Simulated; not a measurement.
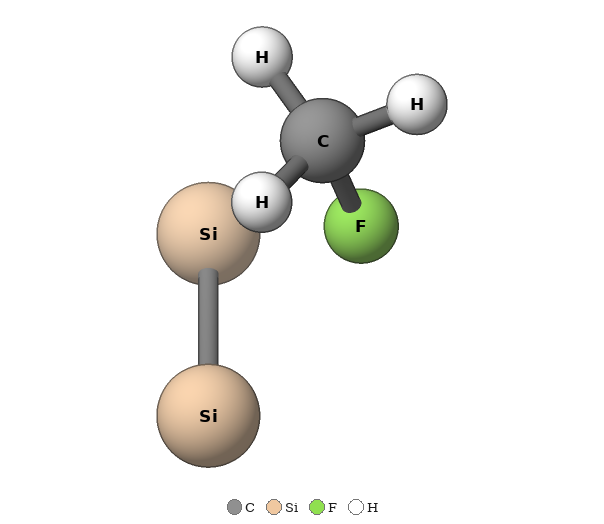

The geometry was computed by an optimisation with PBE0-D4/def2-TZVP. No frequency run is at hand to confirm it as a minimum. Method: RKS PBE0-D4/def2-TZVPP.

Question: Give the HOMO–LUMO gap at this level.

Answer: 2.12 eV.

Question: What is the HOMO energy (Kohn–Sham orbital)?

Answer: −5.31 eV.

Question: Give the dispersion correction at this level.

Answer: −14.6 kJ/mol.

Timing: the PBE0-D4/def2-TZVPP run behind this (7 atoms in its input) took 2.5 s of wall time on 2 threads of Intel Xeon Platinum 8375C. The host was shared with other jobs. The program was a development build.
